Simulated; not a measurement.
**What SnCl2 monolayer (1T) distorts into**

Which phase does SnCl2 monolayer (1T) fall into along its unstable mode, and how much energy does it gain?

Main program and level: unnamed code; DFT LDA, scalar-relativistic, plane waves, PAW.

## Step 1: The starting structure

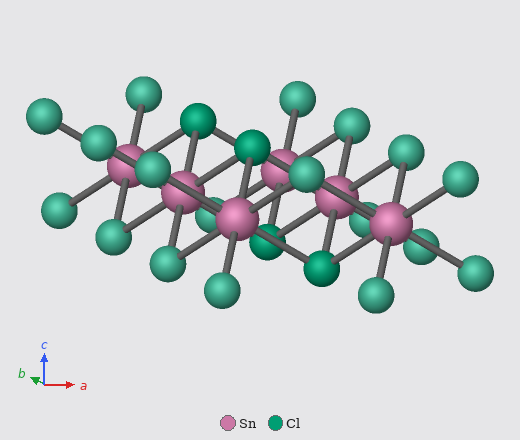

Start, viewed slightly off an axis; tin pink, chlorine teal. 1×2×1 cells are drawn. Some periodic images of atoms are drawn too.

The cell holds 3 atoms: 1 Sn and 2 Cl. Cell: a = 4.136 Å, b = 4.136 Å, c = 29.200 Å, α = 90.0°, β = 90.0°, γ = 120.0°. Vacuum lies along c.

Structure file:

```cif
data_structure
_symmetry_space_group_name_H-M 'P 1'
_symmetry_Int_Tables_number 1
_cell_length_a 4.1358
_cell_length_b 4.1358
_cell_length_c 29.2000
_cell_angle_alpha 90.000
_cell_angle_beta 90.000
_cell_angle_gamma 120.000
_cell_volume 432.55
loop_
_atom_site_label
_atom_site_type_symbol
_atom_site_fract_x
_atom_site_fract_y
_atom_site_fract_z
_atom_site_occupancy
Sn1 Sn 0.00000 0.00000 0.34247 1
Cl2 Cl 0.33333 0.66667 0.39342 1
Cl3 Cl 0.66667 0.33333 0.29151 1
```

## Step 2: Response at finite wavevector

The cell comes from relaxations at this level that are not shown. Stability and thermal properties need the whole zone. Linear response on a 3×3×1 q mesh gives force constants as far as a supercell of that size would, and the tensors from the zone-centre run are typed in so that the long-range dipole term is interpolated apart.

File input.yaml:

```yaml
crystal:
  lattice:
    - [4.1358248817, 0.0, 0.0]
    - [-2.0679124409, 3.5817294132, 0.0]
    - [0.0, 0.0, 29.2]
  atoms:
    - { symbol: Sn, position: [0.0, 0.0, 0.3424657534] }
    - { symbol: Cl, position: [0.3333333333, 0.6666666667, 0.3934246581] }
    - { symbol: Cl, position: [0.6666666667, 0.3333333333, 0.2915068488] }
  periodic: [true, true, false]
kpoints:
  mp_grid: { grid: [9, 9, 1] }
hamiltonian:
  xc: lda
scf:
  occupations: { method: fixed }
output:
  eigenvalues: true
phonons:
  method: dfpt
  qmesh: [3, 3, 1]
  temperatures: { t_max: 1000, t_step: 50 }
  qpath:
    path:
      - [0.0, 0.0, 0.0]
      - [0.5, 0.0, 0.0]
      - [0.33333333, 0.33333333, 0.0]
      - [0.0, 0.0, 0.0]
    npoints: 10
  isolated: true
  non_analytic_term:
    high_frequency_dielectric_tensor: [[1.7995, 0.0, 0.0], [0.0, 1.7995, 0.0], [0.0, 0.0, 1.1424]]
    born_effective_charges:
      - { species: Sn, tensor: [[4.2069, 0.0, 0.0], [0.0, 4.2069, 0.0], [0.0, 0.0, 0.485]] }
      - { species: Cl, tensor: [[-2.1035, 0.0, 0.0], [0.0, -2.1035, 0.0], [0.0, 0.0, -0.2425]] }
      - { species: Cl, tensor: [[-2.1035, 0.0, 0.0], [0.0, -2.1035, 0.0], [0.0, 0.0, -0.2425]] }
    source: "zone-centre run at this cell"
```

Started as:

```bash
$ dft run input.yaml --threads 8 --pin off --max-ram 14336MiB --backend cpu --events-out ev --progress --plain --runs-dir out
```

Numbers of over 12 decimals in the logs are rounded to 6 here.

What it wrote:

```text
Warning: phonons: the dynamical matrix that this run interpolates holds no multipole term above the dipole-dipole one, and a site of this crystal is no centre of inversion, so its interpolated transverse optical and acoustic branches and sound speeds can stay off near Gamma, and the density of states and the thermodynamics with them. What a run solves at a wave vector of phonons.qpoints, Gamma apart, where the deck admits one, is free of this, and under fd what a larger phonons.supercell samples
Warning: crystal.symmetry: narrowed to the stabiliser of the run's FFT grids — unitary ops 12 → 6. A phonons.method: dfpt run fills in the rows of the dynamical matrix that it does not solve by its symmetry operations, which is exact only for operations that map its FFT grids onto themselves: filled in by any other, the frequencies could depend on the order in which like atoms are typed, or, by more than the grids' own error, on where the crystal sits among the grids' points. Excluded: 6 operations. The run can therefore solve more perturbations, solve them on more k-points, or both, and cost more. [rest of the remark cut]
Engine: dft, x86_64-unknown-linux-gnu
Pseudopotentials: kind: paw
Pseudopotential: Sn, paw, valence charge 14, recommended cutoff 420 eV (normal), Sn.paw
Pseudopotential: Cl, paw, valence charge 7, recommended cutoff 420 eV (normal), Cl.paw
Functional definition: SPW92
  exchange = slater_x
  correlation = pw_c
Crystal: 3 atoms, lattice volume = 432.551 Å³
Basis set: ecut = 420 eV, 8305 PW (Γ), exchange–correlation on 60×60×400 points (8 copies of the dense FFT grid, shifted against one another)
Bands: 18, of which v1, the nominal top of the filled ones, is band 14 counted from 1 (13 counted from 0)
Symmetry: 12 space group operations
k-points: 12 of 81 (irreducible under 6 space group operations, time reversal used)
Non-local potential: Sn, projectors of the file, l = 0: 2, l = 1: 2, l = 2: 2, l = 3: 2
Non-local potential: Cl, projectors of the file, l = 0: 2, l = 1: 2, l = 2: 2
PAW form: soft (Blöchl's): semilocal exchange-correlation on the pseudo side does not see the compensation charge
PAW frozen core: Sn, regenerated for the run's functional, and the local potential with it (the file was generated under x = pbe(κ = 0.804, μ = 0.219515), c = pbe(β = 0.066725))
PAW frozen core: Cl, regenerated for the run's functional, and the local potential with it (the file was generated under x = pbe(κ = 0.804, μ = 0.219515), c = pbe(β = 0.066725))
PAW one-centre angular grid: Sn, 590 points (default); XC on 64 Gauss nodes
PAW one-centre angular grid: Cl, 110 points (default); XC on 64 Gauss nodes
Initial density: superposition of atomic densities (neutral atoms: chi_scale 0, normalization atom), corrected by the library's trained network
Initial wavefunctions: pseudopotential atomic-orbital guess
Functional: x = slater, c = lda
SCF iter   1: F=—  HF=-7970.286213 eV  |F-HF|=—  |Δ(HF+E_count)|=         —  Δρ=2.82e-3  dr2=4.49e-2  ethr=1.77e-3  ⟨swp⟩=6.2  Hψ=1224  notcnv=0  defer=19
preconditioner: auto → none  [insulator: Δε(μ)=2.010 eV  Ē_g=10.172 eV  n_scr=16 (ndim 8)  ℏωp=7.6 eV  f_vac=0.779  ε∞_Penn≈1.6]
SCF iter   2: F=—  HF=-7970.273543 eV  |F-HF|=—  |Δ(HF+E_count)|=   1.27e-2  Δρ=1.41e-3  dr2=8.79e-3  ethr=1.60e-4  ⟨swp⟩=3.7  Hψ=498  notcnv=0  defer=23
SCF iter   3: F=—  HF=-7970.271104 eV  |F-HF|=—  |Δ(HF+E_count)|=   2.44e-3  Δρ=5.90e-4  dr2=1.02e-3  ethr=3.14e-5  ⟨swp⟩=3.8  Hψ=465  notcnv=0  defer=23
SCF iter   4: F=—  HF=-7970.270913 eV  |F-HF|=—  |Δ(HF+E_count)|=   1.91e-4  Δρ=1.78e-4  dr2=1.06e-4  ethr=3.63e-6  ⟨swp⟩=2.8  Hψ=408  notcnv=0  defer=23
SCF iter   5: F=—  HF=-7970.270905 eV  |F-HF|=—  |Δ(HF+E_count)|=   8.08e-6  Δρ=4.54e-5  dr2=4.05e-6  ethr=3.78e-7  ⟨swp⟩=2.9  Hψ=406  notcnv=0  defer=23
SCF iter   6: F=—  HF=-7970.270916 eV  |F-HF|=—  |Δ(HF+E_count)|=   1.04e-5  Δρ=7.63e-6  dr2=1.94e-7  ethr=1.45e-8  ⟨swp⟩=2.2  Hψ=428  notcnv=0  defer=23
SCF iter   7: F=—  HF=-7970.270892 eV  |F-HF|=—  |Δ(HF+E_count)|=   2.36e-5  Δρ=1.65e-6  dr2=9.67e-9  ethr=6.91e-10  ⟨swp⟩=2.9  Hψ=497  notcnv=0  defer=20
SCF iter   8: F=—  HF=-7970.270892 eV  |F-HF|=—  |Δ(HF+E_count)|=   1.70e-8  Δρ=4.68e-7  dr2=7.93e-10  ethr=3.45e-11  ⟨swp⟩=2.6  Hψ=457  notcnv=0  defer=19
SCF iter   9: F=-7970.270892 eV  HF=-7970.270892 eV  |F-HF|=2.46e-11  |Δ(HF+E_count)|=   1.25e-9  Δρ=4.61e-8  dr2=8.13e-12  ethr=1.00e-12  ⟨swp⟩=21.4  Hψ=2454  notcnv=0
SCF 1 converged in 9 iterations: F = -7970.270892 eV  dr2 = 8.13e-12
  greatest PAW one-centre occupation: 0.994 electrons in one spin orbital (limit 2), on the Sn atom at site 0 (counted from 0), in its partial waves of l = 2
NSCF: frozen V_eff on 12 k-points
NSCF: frozen V_eff on 25 k-points
DFPT response loops at q = (0, 0, 0) (fractional): preconditioner auto → none (the input reference at scf.mixing.eps_inf says where Resta's filter doesn't serve); β = 0.50; Broyden in place of MSR1
NSCF: frozen V_eff on 90 k-points
DFPT response loops at q = (0, 0.333333, 0) (fractional): mixed as the last ones told, above
NSCF: frozen V_eff on 90 k-points
DFPT response loops at q = (0.333333, 0.333333, 0) (fractional): mixed as the last ones told, above
SCF converged after 9 iterations
Free energy (F): -7970.270892 eV
Harris-Foulkes:  -7970.270892 eV  (|F-HF|=2.46e-11)
Internal energy: -7970.270892 eV  (E = F + TS)
E sigma→0 (E₀):  -7970.270892 eV
Fermi energy:    -6.711076 eV
--- Per-component energies (eV) ---
  E_band       = -490.688781
  E_kinetic    = 506.871537
  E_local      = -30042.790389  (includes V_loc(G=0)·N_el)
  E_nonlocal   = 31.634683
  E_hartree    = 14848.153520
  E_xc         = -591.186856
  E_vxc        = -341.329123  (∫ρ·V_xc dr)
  E_paw        = -5239.112821  (= ΣΔE_a)
  E_vpaw       = -341.382469  (= ΣTr[D̂ρ^β])
  E_aug_tail   = 0.000201  (compensation charges beyond the density's cutoff)
  E_ewald      = 12515.353352
  E_core_change = 0.805882  (= ΣΔE_core)
  E_smearing   = -0.000000  (= −TS)
  E_closure    = -0.000000  (closes the sum)
  Σ components = -7970.270892   (vs F -7970.270892, Δ=0.00e0)
--- Band table (eV; the first three rows and the last of 12) ---
  k-point 0: bands = [... 10 lower, -8.9254, -8.9254, -8.7814, -7.5433, -4.6120, -2.7187, -2.7187, -0.5107]
  k-point 1: bands = [... 10 lower, -9.0545, -8.8418, -8.7682, -7.3000, -4.2793, -2.9040, -2.5935, -0.2998]
  k-point 2: bands = [... 10 lower, -9.3357, -8.8097, -8.7584, -7.0273, -3.7965, -2.8148, -2.3136, -0.0204]
  k-point 11: bands = [... 10 lower, -10.0588, -8.8324, -8.8324, -6.7111, -2.3762, -2.3762, -2.0061, 0.9957]
--- Phonons (Γ-DFPT): 6 representative perturbations + reference (Σ response iterations 28) ---
  ASR residual: 1.514e-4 → 0.000e0 eV/Å²; symmetrization residual: 2.827e-5 eV/Å²
  The last average, over the group as it would stand without the narrowing to the FFT grids, took up to 1.084e-5 eV/Å² of the zone centre's force constants
  ASR residual per site (eV/Å²): 6.53e-5 1.51e-4 1.40e-4
  Γ frequencies (cm⁻¹): 0.00 0.00 0.00 70.86 70.86 152.99 152.99 176.92 211.89
--- Phonons (arbitrary-q DFPT): 3 irreducible q on the 3×3×1 mesh ---
  q = [0.0000, 0.0000, 0.0000] (star 1, of the zone-centre solve; hermiticity 7.72e-6, symmetrization 7.39e-11, taken by the last average 1.48e-6): -0.00 0.00 0.00 70.86 70.86 152.99 152.99 176.92 211.89
  q = [0.0000, 0.3333, 0.0000] (star 6, 9 solved perturbations on 45 of 81 k-point pairs; hermiticity 4.08e-6, symmetrization 1.17e-9, taken by the last average 1.30e-6): -37.25 32.68 47.48 67.30 80.04 143.00 164.80 177.81 203.33
  q = [0.3333, 0.3333, 0.0000] (star 2, 6 solved perturbations in 192 linear systems a pass and spin channel, the states on 45 of 81 k-point pairs; hermiticity 6.07e-6, symmetrization 1.81e-6, taken by the last average 1.94e-6): -74.30 58.85 72.27 72.27 108.55 108.55 163.29 163.29 189.24
  sum rule: each row above includes the acoustic sum rule's correction from the zone centre's row sums; it moved no ω² by more than (1.08 cm⁻¹)²
  mesh force constants: q→R imaginary residual 1.66e-16; ASR residual 1.514e-4 → 0.000e0 eV/Å²; symmetrization residual 3.553e-15 eV/Å²
  interpolated dispersion: 31 rows × 9 modes
  density of states and harmonic sums: on the 18×18×1 q-mesh, interpolated from the force constants of a 3×3×1 supercell (with the dipole–dipole term of supplied tensors)
  largest difference from the sums on the solved wave vectors: F 1.25e-1 eV, S 1.63e-4 and C_V 3.69e-5 eV/K
  zero-point energy: 0.058295 eV/cell   skipped modes (ω ≤ 0): 31, of them read as no rigid motion or as one in doubt: 28 (7.840e-1 modes/cell left out, lowest -85.65 cm⁻¹)   left out of the sums: 8.81e-2 of the cell's modes: C_V's classical limit lies that fraction below 3 k_B per atom; for a crystal, a wire or a layer, F and S can be off by more, and a phonons.interpolated_qmesh denser along its periods is the remedy for the sampling
```

It took 52 s on 8 threads of Intel Xeon 6975P-C (Granite Rapids), shared host; peak memory 1.7 GiB; 6.3 min of CPU time.

Numbers from this step:

| Quantity | Value |
| --- | --- |
| gap on the k-mesh | 2.099 eV |
| sum-rule residual before enforcement | 1.51e-4 eV/Å² |
| lowest frequency on the path | -85.65 cm⁻¹ |
| point group | -3m |
| highest frequency on the path or at a solved wavevector | 211.9 cm⁻¹ |
| area per atom | 4.938 Å² |
| highest optical mode at the zone centre (no LO-TO term) | 211.9 cm⁻¹ |
| lowest optical zone-centre mode | 70.86 cm⁻¹ |
| lowest mode on the q mesh (acoustic modes at Γ apart) | -74.3 cm⁻¹ |

Frequencies (cm⁻¹) solved at each irreducible wavevector; negative means imaginary. Frequencies by wavevector, by row:

```csv
q in reciprocal lattice units,star,mode 1,mode 2,mode 3,mode 4,mode 5,mode 6,mode 7,mode 8,mode 9
0 0 0,1,0,0,0,70.9,70.9,153,153,176.9,211.9
0 0.3333 0,6,-37.2,32.7,47.5,67.3,80,143,164.8,177.8,203.3
0.3333 0.3333 0,2,-74.3,58.9,72.3,72.3,108.5,108.5,163.3,163.3,189.2
```

Interpolated from a 3×3×1 q mesh, with the LO-TO term (at Γ the limit along the path; where Γ stands inside the path, tables give the limit on arrival). The phonon branches at the labelled points (cm⁻¹):

```csv
point,branch 1,branch 2,branch 3,branch 4,branch 5,branch 6,branch 7,branch 8,branch 9
Γ,0,0,0,71,71,153,153,177,212
M,-86,-44,52,55,92,143,152,190,203
K,-74,59,72,72,108,108,163,163,189
Γ,0,0,0,71,71,153,153,177,212
```

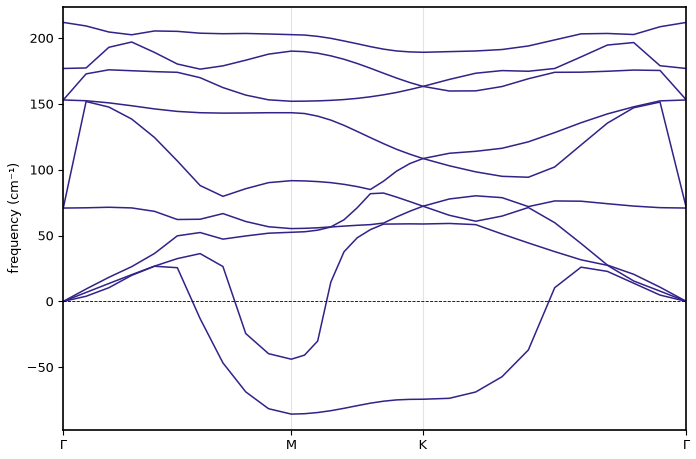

Phonon branches along the path.

Symmetry leaves 3 wavevectors to solve. The lowest mode among them, the acoustic zeros apart, lies at q = (0.333, 0.333, 0) and is imaginary, 74.3i cm⁻¹, so the energy falls along it. Between them the interpolated path dips to 86i cm⁻¹.

## Step 3: The mode frozen in, largest atomic shift 0 Å

The mode followed lies at q = (0, 0.333, 0) with frequency 37.2i cm⁻¹, one of the unstable modes though not the softest. At small amplitude the distorted cell has space group no. 12 by a symmetry search on the positions. The undistorted cell that holds it gives the zero of energy on the same k mesh.

System of this step: SnCl2 monolayer (1T). The cell holds 9 atoms: 3 Sn and 6 Cl. Its edges and angles: a = 4.136 Å, b = 10.942 Å, c = 29.200 Å, α = 90.0°, β = 90.0°, γ = 79.1°. It derives from SnCl2. Vacuum lies along c.

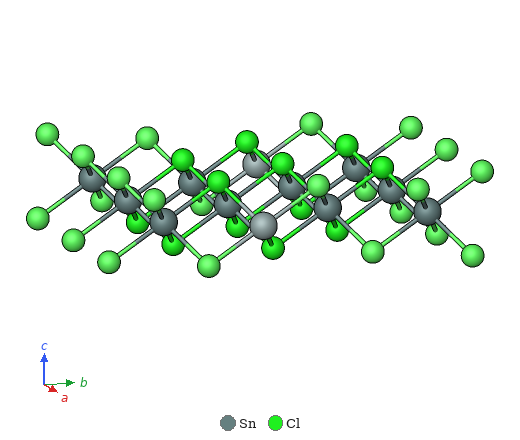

The cell of this step (tin teal, chlorine green). 2×1×1 cells are drawn. Some periodic images of atoms are drawn too.

File input.yaml:

```yaml
crystal:
  lattice:
    - [4.1358248817, 0.0, 0.0]
    - [2.0679124409, 10.7451882396, 0.0]
    - [0.0, 0.0, 29.2]
  atoms:
    - { symbol: Sn, position: [0.0, 0.0, 0.3424657534] }
    - { symbol: Sn, position: [0.3333333333, 0.3333333333, 0.3424657534] }
    - { symbol: Sn, position: [0.6666666667, 0.6666666667, 0.3424657534] }
    - { symbol: Cl, position: [0.8888888889, 0.2222222222, 0.3934246581] }
    - { symbol: Cl, position: [0.2222222222, 0.5555555556, 0.3934246581] }
    - { symbol: Cl, position: [0.5555555556, 0.8888888889, 0.3934246581] }
    - { symbol: Cl, position: [0.4444444444, 0.1111111111, 0.2915068488] }
    - { symbol: Cl, position: [0.7777777778, 0.4444444444, 0.2915068488] }
    - { symbol: Cl, position: [0.1111111111, 0.7777777778, 0.2915068488] }
  periodic: [true, true, false]
kpoints:
  mp_grid: { grid: [8, 8, 1] }
hamiltonian:
  xc: lda
scf:
  occupations: { method: gaussian, width: 0.02 }
output:
  forces: true
  stress: true
  eigenvalues: true
```

What it wrote:

```text
[...]
Crystal: 9 atoms, lattice volume = 1297.654 Å³
Basis set: ecut = 420 eV, 25213 PW (Γ)
Bands: 51, of which v1, the nominal top of the filled ones, is band 42 counted from 1 (41 counted from 0)
Symmetry: 12 space group operations
[...]
k-points: 21 of 64
[...]
k-point 0: bands = [... 38 lower, -8.7605, -7.5434, -7.0368, -7.0368, -4.6120, -3.6534, -3.6534, -2.7188, ... 5 higher]
  k-point 1: bands = [... 38 lower, -8.7577, -7.4997, -7.0815, -7.0059, -4.5594, -3.6920, -3.6224, -2.7546, ... 5 higher]
  k-point 2: bands = [... 38 lower, -8.7574, -7.3895, -7.1252, -7.0050, -4.4132, -3.7436, -3.5999, -2.8415, ... 5 higher]
  k-point 20: bands = [... 38 lower, -8.7152, -7.0712, -7.0712, -6.7949, -3.4402, -3.4402, -2.6498, -2.6236, ... 5 higher]
[key lines of the parts left out:]
SCF converged after 7 iterations
Free energy (F): -23910.812783 eV
Fermi energy:    -5.667694 eV
P = ½ c Tr σ = -0.0008 N/m
```

Elapsed: 6.1 s, on 8 threads; peak memory 3.6 GiB.

This step gave:

```yaml
gap_on_the_k_mesh: 2.112 eV
energy_from_the_undistorted_cell: 0 meV/atom
```

## Step 4: The mode frozen in, largest atomic shift 0.32 Å

The atoms are moved along the unstable eigenvector, the largest shift by 0.32 Å, with the cell fixed.

File input.yaml:

```yaml
crystal:
  lattice:
    - [4.1358248817, 0.0, 0.0]
    - [2.0679124409, 10.7451882396, 0.0]
    - [0.0, 0.0, 29.2]
  atoms:
    - { symbol: Sn, position: [-0.0008121638, 0.0016243275, 0.3370864246] }
    - { symbol: Sn, position: [0.3341455232, 0.3317089536, 0.3478452551] }
    - { symbol: Sn, position: [0.66666667, 0.6666666599, 0.3424657758] }
    - { symbol: Cl, position: [0.9036559767, 0.1926880465, 0.3948320221] }
    - { symbol: Cl, position: [0.2144447868, 0.5711104264, 0.3962962401] }
    - { symbol: Cl, position: [0.548565621, 0.902868758, 0.3891458161] }
    - { symbol: Cl, position: [0.4296773313, 0.1406453374, 0.2900997144] }
    - { symbol: Cl, position: [0.7847676187, 0.4304647626, 0.2957856968] }
    - { symbol: Cl, position: [0.1188886369, 0.7622227262, 0.2886352904] }
  periodic: [true, true, false]
kpoints:
  mp_grid: { grid: [8, 8, 1] }
hamiltonian:
  xc: lda
scf:
  occupations: { method: gaussian, width: 0.02 }
output:
  forces: true
  stress: true
  eigenvalues: true
  write_density: true
  write_potential: true
  elf: true
  volumetric_format: npy
```

What it wrote:

```text
[...]
k-point 0: bands = [... 38 lower, -8.6653, -7.5664, -7.0901, -7.0372, -4.5367, -3.6749, -3.6369, -2.7221, ... 5 higher]
  k-point 1: bands = [... 38 lower, -8.6731, -7.5226, -7.1189, -7.0157, -4.4912, -3.6969, -3.6199, -2.7520, ... 5 higher]
  k-point 2: bands = [... 38 lower, -8.6856, -7.4157, -7.1581, -7.0011, -4.3649, -3.7373, -3.5992, -2.8510, ... 5 higher]
  k-point 20: bands = [... 38 lower, -8.5378, -7.2015, -7.0776, -6.7947, -3.5495, -3.3059, -2.6812, -2.6383, ... 5 higher]
[key lines of the parts left out:]
SCF converged after 8 iterations
Free energy (F): -23910.842267 eV
Fermi energy:    -5.644543 eV
P = ½ c Tr σ = -0.1247 N/m
```

Run time: 9.2 s. Hardware: 8 threads; peak memory 3.6 GiB; 69 s of CPU time.

Numbers from this step:

```
gap on the k-mesh                : 2.216 eV
energy from the undistorted cell : -3.276 meV/atom
```

The energy, extrapolated to zero smearing, is -3.28 meV/atom against the undistorted cell.

## Step 5: Energy along the mode, all amplitudes (two of the runs are shown above)

An imaginary frequency means negative curvature, so the energy should fall and then rise again as anharmonic terms take over.

Numbers from this step:

- depth at the lowest point sampled: 3.276 meV/atom
- largest atomic shift at that point: 0.32 Å

The energy from the parent by largest shift of an atom, one sign:

```csv
"largest shift of an atom, one sign (Å)",energy from the parent (meV/atom)
0.000,0
0.040,-0.08
0.080,-0.316
0.140,-0.92
0.220,-2.02
0.320,-3.28
0.450,-3.07
0.600,3.11
```

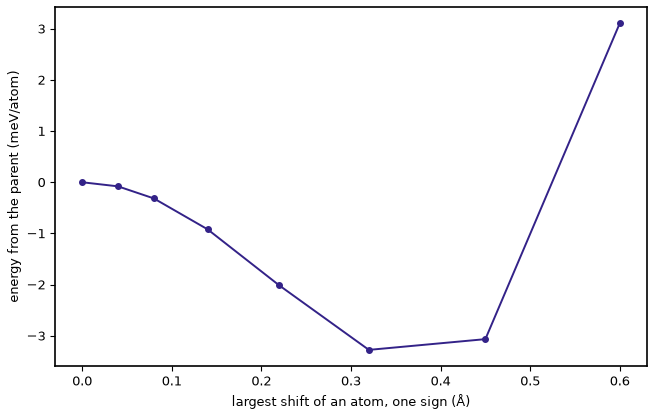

Energy from the parent against largest shift of an atom, one sign.

Displacement at unit largest shift by atom:

```csv
atom,x (Å),y (Å),z (Å),size
Sn1,0.00,0.06,-0.49,0.49
Sn2,0.00,-0.06,0.49,0.49
Sn3,0.00,0.00,0.00,0.00
Cl4,0.00,-0.99,0.13,1.00
Cl5,0.00,0.52,0.26,0.58
Cl6,0.00,0.47,-0.39,0.61
Cl7,0.00,0.99,-0.13,1.00
Cl8,0.00,-0.47,0.39,0.61
Cl9,0.00,-0.52,-0.26,0.58
```

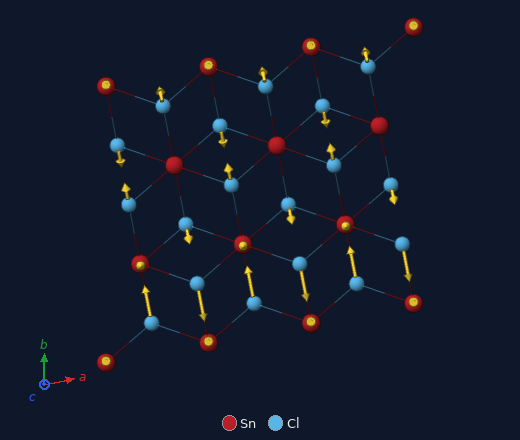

Displacement at unit largest shift as arrows, the longest 1.00 Å. 3×1×1 cells are drawn. Some periodic images of atoms are drawn too.

The lowest of the steps tried is at 0.32 Å, 3.28 meV/atom below the parent; the bottom of the well need not coincide with a step.

[end of part 1 of 2]

[Logs are printed without paths, hosts, clocks, repeated set-up lines and the standing remarks that a program may print on its own settings, such as how far it seeks lower states.]

[Hosts, paths, dates, database ids (printed as entryN), source tags and the programs' standing remarks are cut or masked in the printed files.]
